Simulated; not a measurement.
**WS2: the cell at several levels of theory**

How does the equilibrium cell of a WS2 bilayer, stacking AA depend on the functional? It is relaxed with PBE-D3(BJ), r2SCAN+rVV10 and PBE-D4. This is a trial cell built on a prototype, not taken from a measured structure, and it needn't be the compound's ground state.

The runs shown are made with an electronic-structure code. PAW datasets, plane waves, zero pressure. These are computed values for a spin-unpolarised cell that may be hypothetical; none is a measurement.

## Step 1: The system as given

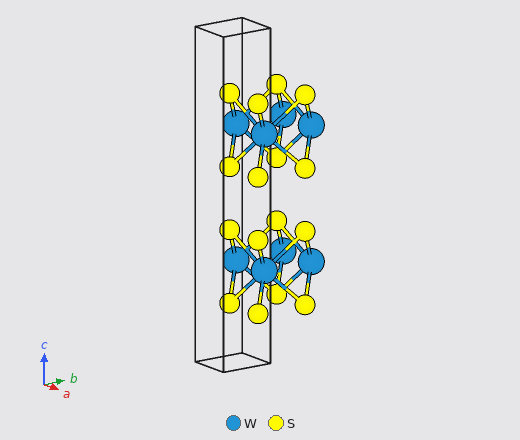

The cell seen slightly off an axis (tungsten blue, sulfur yellow). 2×2×1 cells are drawn. The vacuum above and below the sheet is cut short.

The structure in full:

```xyz
6
Lattice="3.6014 0.0000 0.0000 -1.8007 3.1189 0.0000 0.0000 0.0000 28.0000" Properties=species:S:1:pos:R:3 pbc="T T F"
W     0.0000    2.0792   10.7331
S     1.8007    1.0396   12.4912
S     1.8007    1.0396    8.9750
W     0.0000    2.0792   17.2669
S     1.8007    1.0396   19.0250
S     1.8007    1.0396   15.5088
```
Two periodic directions, a and b.

## Step 2: Relaxation with PBE-D3(BJ)

Contents of input.yaml:

```yaml
crystal:
  lattice:
    - [3.60135678, 0.0, 0.0]
    - [-1.80067839, 3.1188664596, 0.0]
    - [0.0, 0.0, 28.0]
  atoms:
    - { symbol: W, position: [0.3333333333, 0.6666666667, 0.3833252614] }
    - { symbol: S, position: [0.6666666667, 0.3333333333, 0.4461160714] }
    - { symbol: S, position: [0.6666666667, 0.3333333333, 0.3205344514] }
    - { symbol: W, position: [0.3333333333, 0.6666666667, 0.6166747386] }
    - { symbol: S, position: [0.6666666667, 0.3333333333, 0.6794655486] }
    - { symbol: S, position: [0.6666666667, 0.3333333333, 0.5538839286] }
  periodic: [true, true, false]
kpoints:
  mp_grid: { grid: [12, 12, 1] }
hamiltonian:
  xc: pbe
  dispersion: d3bj
scf:
  occupations: { method: fermi_dirac, width: 0.02 }
relax:
  f_tol: 0.005
  cell: {}
```

Run with:

```sh
$ dft run input.yaml --threads 4 --pin off --max-ram 5529MiB --backend cpu --events-out ev --progress --plain --runs-dir out
```

The log of the run:

```text
Warning: crystal.periodic: the lattice vector that does not repeat stood 0.000° off the slab's normal, 28.000 Å along it as the deck builds it. The run solves the slab on a vector along the normal, 43.900 Å long, with every atom where it was (on the deck's vector they left 17.95 Å outside them, and the widest stretch free of ions among them is 3.02 Å). A fractional position that the run reports is one of the run's cell, which starts as this one, and not of the deck's: it goes into a deck with that cell's vectors. The slab on that cell runs as it stands in a deck that lists each atom with its symbol and moment, types crystal.periodic and leaves out crystal.checkpoint, crystal.saddle_side, crystal.structure_sha256, crystal.space_group, crystal.setting, crystal.reduce_to_primitive, crystal.supercell, crystal.defects and each atom's wyckoff. Where those keys changed the vectors of the plane, lay the indices of each lattice_plane and lattice_line anew on these rows. Along the normal they count this vector already. An outside_sphere can name other atoms there (type this run's as sites). In the order of the run's atom list the slab is: crystal.lattice: [[3.60135678, 0.0, 0.0], [-1.80067839, 3.1188664596, 0.0], [0.0, -0.0, 43.9001414432]]; position: [0.3333333332999999, 0.6666666667, 0.2444891284254057]; position: [0.6666666667, 0.3333333333, 0.2845378075913889]; position: [0.6666666667, 0.3333333333, 0.20444044925942248]; position: [0.3333333332999999, 0.6666666667, 0.3933220284299241]; position: [0.6666666667, 0.3333333333, 0.43337070759590735]; position: [0.6666666667, 0.3333333333, 0.35327334926394094];
Warning: RAYON_NUM_THREADS=4 ignored (pool sized by the plan → 4); use --threads N
crystal.periodic: the lattice vector that does not repeat stood 0.000° off the slab's normal, 28.000 Å along it as the deck builds it. The run solves the slab on a vector along the normal, 43.900 Å long, with every atom where it was (on the deck's vector they left 17.95 Å outside them, and the widest stretch free of ions among them is 3.02 Å). A fractional position that the run reports is one of the run's cell, which starts as this one, and not of the deck's: it goes into a deck with that cell's vectors. The slab on that cell runs as it stands in a deck that lists each atom with its symbol and moment, types crystal.periodic and leaves out crystal.checkpoint, crystal.saddle_side, crystal.structure_sha256, crystal.space_group, crystal.setting, crystal.reduce_to_primitive, crystal.supercell, crystal.defects and each atom's wyckoff. Where those keys changed the vectors of the plane, lay the indices of each lattice_plane and lattice_line anew on these rows. Along the normal they count this vector already. An outside_sphere can name other atoms there (type this run's as sites). In the order of the run's atom list the slab is: crystal.lattice: [[3.60135678, 0.0, 0.0], [-1.80067839, 3.1188664596, 0.0], [0.0, -0.0, 43.9001414432]]; position: [0.3333333332999999, 0.6666666667, 0.2444891284254057]; position: [0.6666666667, 0.3333333333, 0.2845378075913889]; position: [0.6666666667, 0.3333333333, 0.20444044925942248]; position: [0.3333333332999999, 0.6666666667, 0.3933220284299241]; position: [0.6666666667, 0.3333333333, 0.43337070759590735]; position: [0.6666666667, 0.3333333333, 0.35327334926394094];
Engine: dft, aarch64-unknown-linux-gnu
Pseudopotentials: kind: paw
Pseudopotential: W, paw, valence charge 14, recommended cutoff 420 eV (normal), W.paw
Pseudopotential: S, paw, valence charge 6, recommended cutoff 420 eV (normal), S.paw
Functional definition: PBE
  parameter kappa = 0.804
  parameter beta = 0.06672455060314922
  exchange = pbe_x(kappa = kappa, mu = beta*pi^2/3)
  correlation = pbe_c(beta = beta)
Crystal: 6 atoms, lattice volume = 493.093 Å³
Basis set: ecut = 420 eV, 9483 PW (Γ), exchange–correlation on 50×50×600 points (8 copies of the dense FFT grid, shifted against one another)
Bands: 32, of which v1, the nominal top of the filled ones, is band 26 counted from 1 (25 counted from 0)
Symmetry: 12 space group operations
Space group: P-6m2 (ITA 187), of the structure as read, at distance tolerance 7.9e-5 Å
k-points: 19 of 144 (time reversal used)
Non-local potential: W, projectors of the file, l = 0: 3, l = 1: 2, l = 2: 2, l = 3: 1
Non-local potential: S, projectors of the file, l = 0: 2, l = 1: 2, l = 2: 2
PAW form: soft (Blöchl's): semilocal exchange-correlation on the pseudo side does not see the compensation charge
PAW one-centre angular grid: W, 590 points (default); XC on 64 Gauss nodes
PAW one-centre angular grid: S, 110 points (default); XC on 64 Gauss nodes
Initial density: superposition of atomic densities (neutral atoms: chi_scale 0, normalization atom), corrected by the library's trained network
Initial wavefunctions: pseudopotential atomic-orbital guess
Functional: x = pbe(κ = 0.804, μ = 0.2195149727645171), c = pbe(β = 0.06672455060314922)
SCF iter   1: F=—  HF=-24379.480815 eV  |F-HF|=—  |Δ(HF+E_count)|=         —  Δρ=3.32e-3  dr2=1.35e-1  ethr=1.77e-3  ⟨swp⟩=11.0  Hψ=3848  notcnv=0
preconditioner: auto → Resta (q_TF=auto, 1.875 Å⁻¹)  ε∞=3.5  [insulator: Δε(μ)=0.642 eV  Ē_g=6.296 eV  σ=0.020 eV  W_gap=1.00  n_scr=26 (ndim 8)  ℏωp=10.0 eV  f_vac=0.690  D(μ)=0.00/eV (n_scr^D=0)  ε∞_Penn≈3.5  vacuum switching on, ρ_ref=2.9e-3 e/Å³]
SCF iter   2: F=—  HF=-24379.495860 eV  |F-HF|=—  |Δ(HF+E_count)|=   1.50e-2  Δρ=3.35e-3  dr2=1.51e-1  ethr=2.59e-4  ⟨swp⟩=3.6  Hψ=1338  notcnv=0  defer=21
SCF iter   3: F=—  HF=-24379.478161 eV  |F-HF|=—  |Δ(HF+E_count)|=   1.77e-2  Δρ=1.10e-3  dr2=2.90e-3  ethr=2.59e-4  ⟨swp⟩=2.2  Hψ=898  notcnv=0  defer=21
SCF iter   4: F=—  HF=-24379.482830 eV  |F-HF|=—  |Δ(HF+E_count)|=   4.67e-3  Δρ=3.83e-4  dr2=2.34e-3  ethr=5.58e-6  ⟨swp⟩=2.9  Hψ=1429  notcnv=0  defer=21
SCF iter   5: F=—  HF=-24379.482626 eV  |F-HF|=—  |Δ(HF+E_count)|=   2.04e-4  Δρ=1.61e-4  dr2=5.82e-4  ethr=4.51e-6  ⟨swp⟩=2.6  Hψ=950  notcnv=0  defer=21
SCF iter   6: F=—  HF=-24379.482577 eV  |F-HF|=—  |Δ(HF+E_count)|=   4.81e-5  Δρ=8.88e-5  dr2=1.09e-4  ethr=1.12e-6  ⟨swp⟩=2.9  Hψ=1063  notcnv=0  defer=21
SCF iter   7: F=—  HF=-24379.482562 eV  |F-HF|=—  |Δ(HF+E_count)|=   1.56e-5  Δρ=1.82e-5  dr2=3.77e-6  ethr=2.09e-7  ⟨swp⟩=2.4  Hψ=852  notcnv=0  defer=21
SCF iter   8: F=—  HF=-24379.482639 eV  |F-HF|=—  |Δ(HF+E_count)|=   7.68e-5  Δρ=4.29e-6  dr2=1.67e-7  ethr=7.25e-9  ⟨swp⟩=2.9  Hψ=1245  notcnv=0  defer=21
SCF iter   9: F=—  HF=-24379.482639 eV  |F-HF|=—  |Δ(HF+E_count)|=   4.11e-9  Δρ=2.79e-6  dr2=1.18e-7  ethr=1.92e-10  ⟨swp⟩=6.7  Hψ=2773  notcnv=0
SCF iter  10: F=-24379.482639 eV  HF=-24379.482639 eV  |F-HF|=7.64e-9  |Δ(HF+E_count)|=   1.23e-8  Δρ=7.30e-7  dr2=9.62e-9  ethr=1.92e-10  ⟨swp⟩=4.6  Hψ=1927  notcnv=0
WARN: dispersion: an atom stands within reach of a switch of its C6 between two reference coordination numbers of its element: through that C6 alone, e_disp changes by 0.025 eV or more while the distances to its neighbours run over a stretch of 0.05 Å that contains this geometry (sites counted from 0 in the run's list of atoms or, in a supercell that it derives, in that cell's: here a list of 6) — site 0 (W): coordination number 6.223 (about 5.76 to 6.68 with every neighbour 0.05 Å farther or nearer), switch near 6.422 between the references 1.929 (weight 1.00) and 10.915 (weight 0.00), e_disp changing by some 0.10 eV; site 3 (W): coordination number 6.223 (about 5.76 to 6.68 with every neighbour 0.05 Å farther or nearer), switch near 6.422 between the references 1.929 (weight 1.00) and 10.915 (weight 0.00), e_disp changing by some 0.10 eV; some 0.21 eV in sum. This is how the published method behaves, and the energy and the forces stay consistent. Where you compare this geometry's total energy with another's, compare their components.e_disp too, and, where the geometries are yours to choose, keep both on one side of the switch, which a site's coordination number tells: a relaxation that ends in reach of it can search the other side under relax.adjacent_minimum: search, except where no move that the cell, the constraints and the symmetry allow carries the atom there
SCF 1 converged in 10 iterations: F = -24379.482639 eV  dr2 = 9.62e-9
relax step   1: F+E_penalty+E_count = -24379.48263868 eV  Δ(F+E_penalty+E_count) = +0.000e0 eV  max|allowed force component| = 3.901e0 eV/Å  Δτ_max = 0.0000 Å  P = -36.216 N/m  Ω = 493.093 Å³  fix = [c, alpha, beta]  reactions: c -0.000 N/m  (10 SCF iters, dr2 threshold 1.00e-7 eV, accepted)
[... from here on, the SCF cycles and remarks between the steps are left out ...]
relax step   2: F+E_penalty+E_count = -24382.47188551 eV  Δ(F+E_penalty+E_count) = -2.989e0 eV  max|allowed force component| = 1.616e0 eV/Å  Δτ_max = 0.1950 Å  P = -30.929 N/m  Ω = 471.375 Å³  energy of the carried Pulay correction = +5.443e-4 eV  fix = [c, alpha, beta]  reactions: c -0.000 N/m  (8 SCF iters, dr2 threshold 6.00e-7 eV, accepted)
relax step   3: F+E_penalty+E_count = -24384.22151767 eV  Δ(F+E_penalty+E_count) = -1.750e0 eV  max|allowed force component| = 7.835e-1 eV/Å  Δτ_max = 0.1002 Å  P = -14.905 N/m  Ω = 425.885 Å³  energy of the carried Pulay correction = +1.768e-3 eV  fix = [c, alpha, beta]  reactions: c -0.000 N/m  (8 SCF iters, dr2 threshold 6.00e-7 eV, accepted)
relax step   4: F+E_penalty+E_count = -24384.90439745 eV  Δ(F+E_penalty+E_count) = -6.829e-1 eV  max|allowed force component| = 1.733e-1 eV/Å  Δτ_max = 0.1034 Å  P = -0.918 N/m  Ω = 382.400 Å³  energy of the carried Pulay correction = +3.057e-3 eV  fix = [c, alpha, beta]  reactions: c -0.000 N/m  (8 SCF iters, dr2 threshold 6.00e-7 eV, accepted)
relax step   5: F+E_penalty+E_count = -24384.90688305 eV  Δ(F+E_penalty+E_count) = -2.486e-3 eV  max|allowed force component| = 6.387e-2 eV/Å  Δτ_max = 0.1734 Å  P = +0.036 N/m  Ω = 378.456 Å³  energy of the carried Pulay correction = +3.181e-3 eV  fix = [c, alpha, beta]  reactions: c +0.000 N/m  (9 SCF iters, dr2 threshold 6.00e-7 eV, accepted)
relax step   6: F+E_penalty+E_count = -24384.91249956 eV  Δ(F+E_penalty+E_count) = -5.617e-3 eV  max|allowed force component| = 4.043e-2 eV/Å  Δτ_max = 0.0683 Å  P = -0.034 N/m  Ω = 378.971 Å³  energy of the carried Pulay correction = +3.165e-3 eV  fix = [c, alpha, beta]  reactions: c -0.000 N/m  (8 SCF iters, dr2 threshold 2.55e-7 eV, accepted)
relax step   7: F+E_penalty+E_count = -24384.91319512 eV  Δ(F+E_penalty+E_count) = -6.956e-4 eV  max|allowed force component| = 1.126e-2 eV/Å  Δτ_max = 0.0504 Å  P = +0.028 N/m  Ω = 378.870 Å³  energy of the carried Pulay correction = +3.168e-3 eV  fix = [c, alpha, beta]  reactions: c +0.000 N/m  (9 SCF iters, dr2 threshold 1.02e-7 eV, accepted)
relax step   8: F+E_penalty+E_count = -24384.91340998 eV  Δ(F+E_penalty+E_count) = -2.149e-4 eV  max|allowed force component| = 1.857e-3 eV/Å  Δτ_max = 0.0139 Å  P = +0.014 N/m  Ω = 378.956 Å³  energy of the carried Pulay correction = +3.165e-3 eV  fix = [c, alpha, beta]  reactions: c +0.000 N/m  (8 SCF iters, dr2 threshold 7.93e-9 eV, accepted)
relax step   9: F+E_penalty+E_count = -24384.91064779 eV  Δ(F+E_penalty+E_count) = +2.762e-3 eV  max|allowed force component| = 2.331e-3 eV/Å  Δτ_max = 0.0000 Å  P = +0.007 N/m  Ω = 378.956 Å³  fix = [c, alpha, beta]  reactions: c +0.000 N/m  stress off target by 7.49e-3 N/m on what of the cell is left free  SCF on the basis re-selected at this cell (its energy is not comparable with the rows above)  (8 SCF iters)
basis re-selected at this cell: Δ(F+E_penalty+E_count) = +2.762e-3 eV, ΔP = -0.006 N/m vs the last step (what re-selecting the basis moved, of the pressure what is left beyond the Pulay correction that the steps carried, after the strain that the cell walked since its last selection, with what the two solves' SCF thresholds leave and, on support functions, any second-order correction that the steps lacked; it is no measure of the basis error at this ecutwfc). The dense FFT grid was sized anew with the basis: this SCF ran on 24×24×300 points, the steps before it on 25×25×300, so part of this shift can come from that change (see relax.cell in the input reference). This SCF's stress stands 7.49e-3 N/m from its target on what of the cell is left free (relax.cell.stress_2d_tol is 5.00e-2 N/m) and its largest allowed force component is 2.33e-3 eV/Å (relax.f_tol is 5.00e-3 eV/Å): within both
SCF converged after 8 iterations
Free energy (F): -24384.910648 eV
Harris-Foulkes:  -24384.910648 eV  (|F-HF|=3.35e-10)
Internal energy: -24384.910648 eV  (E = F + TS)
E sigma→0 (E₀):  -24384.910648 eV
Fermi energy:    -4.690797 eV
--- Per-component energies (eV) ---
  E_band       = -1244.502879
  E_kinetic    = 1333.278323
  E_local      = -199366.515429  (includes V_loc(G=0)·N_el)
  E_nonlocal   = 114.676081
  E_hartree    = 98887.300685
  E_xc         = -924.546185
  E_vxc        = -830.333538  (∫ρ·V_xc dr)
  E_paw        = -19526.284873  (= ΣΔE_a)
  E_vpaw       = -270.209602  (= ΣTr[D̂ρ^β])
  E_aug_tail   = -0.000125  (compensation charges beyond the density's cutoff)
  E_ewald      = 95099.281491
  E_disp       = -2.100616  (pairwise vdW)
  E_smearing   = -0.000000  (= −TS)
  E_closure    = -0.000000  (closes the sum)
  Σ components = -24384.910648   (vs F -24384.910648, Δ=0.00e0)
--- Forces (eV/Å), atoms counted from 1 ---
  atom   1  W      0.00000000     0.00000000    -0.00073954
  atom   2  S      0.00000000    -0.00000000     0.00158704
  atom   3  S     -0.00000000    -0.00000000    -0.00233098
  atom   4  W      0.00000000     0.00000000     0.00073954
  atom   5  S      0.00000000    -0.00000000     0.00233098
  atom   6  S     -0.00000000     0.00000000    -0.00158704
  max |Σ_I F_I| component: 5.98e-17 eV/Å
--- 2D stress c σ (N/m, compression-positive) ---
        0.007486       0.000000      -0.000000
        0.000000       0.007486      -0.000000
       -0.000000      -0.000000       0.000000
  P = ½ c Tr σ = 0.0075 N/m
--- Relaxed structure (8 steps of the walk, 8 accepted, 1 SCFs on fresh bases) ---
  F+E_penalty+E_count = -24384.91064779 eV   max|allowed force component| = 2.331e-3 eV/Å   (the final SCF, on the basis selected at the relaxed cell)
  cell:  # Å, volume = 378.9562 Å³
    - [3.1571574465875827, -2.4658016374799582e-17, 7.867315456549221e-81]
    - [-1.5785787232937913, 2.7341785524920588, 2.4768170534203913e-80]
    - [9.59017066115834e-80, 4.0399752176905754e-79, 43.9001414432]
  atoms:
    - { symbol: W, position: [0.33333333333333326, 0.6666666666666665, 0.2429905541013112] }
    - { symbol: S, position: [0.6666666666666666, 0.3333333333333333, 0.2788617944913348] }
    - { symbol: S, position: [0.6666666666666666, 0.3333333333333333, 0.20707635169790284] }
    - { symbol: W, position: [0.33333333333333326, 0.6666666666666665, 0.3948206027540186] }
    - { symbol: S, position: [0.6666666666666666, 0.3333333333333333, 0.43073480515742696] }
    - { symbol: S, position: [0.6666666666666666, 0.3333333333333333, 0.35894936236399494] }
```

Wall time 74 s (4 threads of Arm Neoverse V2, shared host); peak memory 0.84 GiB.

The path of the relaxation:

| step | energy change (meV/atom) | largest force (eV/Å) | area (Å²/atom) |
| --- | --- | --- | --- |
| 1 | 0.0 | 3.9007 | 1.872 |
| 2 | -498.2 | 1.6159 | 1.790 |
| 3 | -789.8 | 0.7835 | 1.617 |
| 4 | -903.6 | 0.1733 | 1.452 |
| 5 | -904.0 | 0.0639 | 1.437 |
| 6 | -905.0 | 0.0404 | 1.439 |
| 7 | -905.1 | 0.0113 | 1.438 |
| 8 | -905.1 | 0.0019 | 1.439 |
| 9 | -904.7 | 0.0023 | 1.439 |

The table lists every geometry solved, with passes on a fresh basis, whose energies don't compare exactly with the rows above.

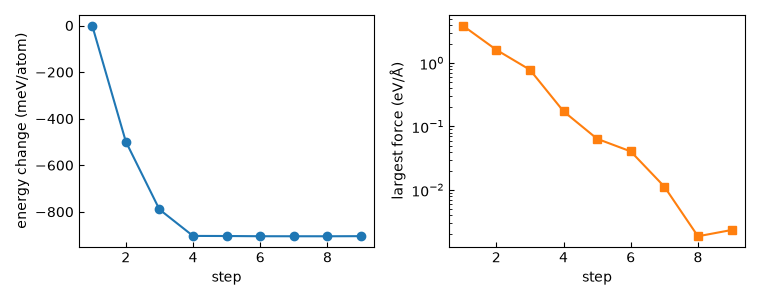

Energy (left) and largest force (right) by step.

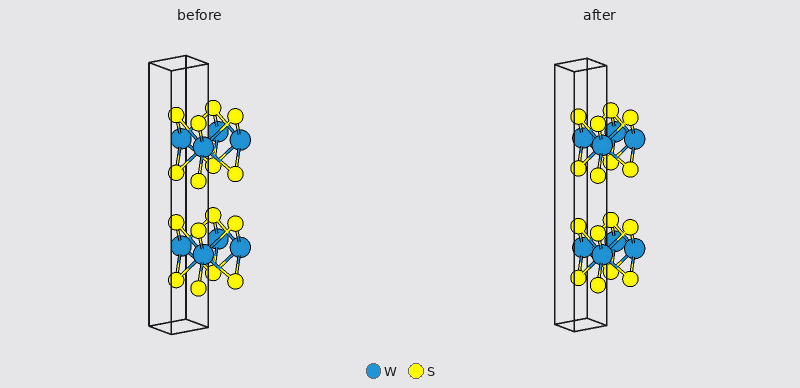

Before and after, at one scale.

```
                       before  after    change
                a (Å)   3.601  3.157  -12.33 %
       area (Å²/atom)   1.872  1.439  -23.15 %
shortest distance (Å)   2.723  2.409  -11.54 %
        thickness (Å)  10.050  9.819  -0.231 Å
```

(Part 1 of 2 ends here.)
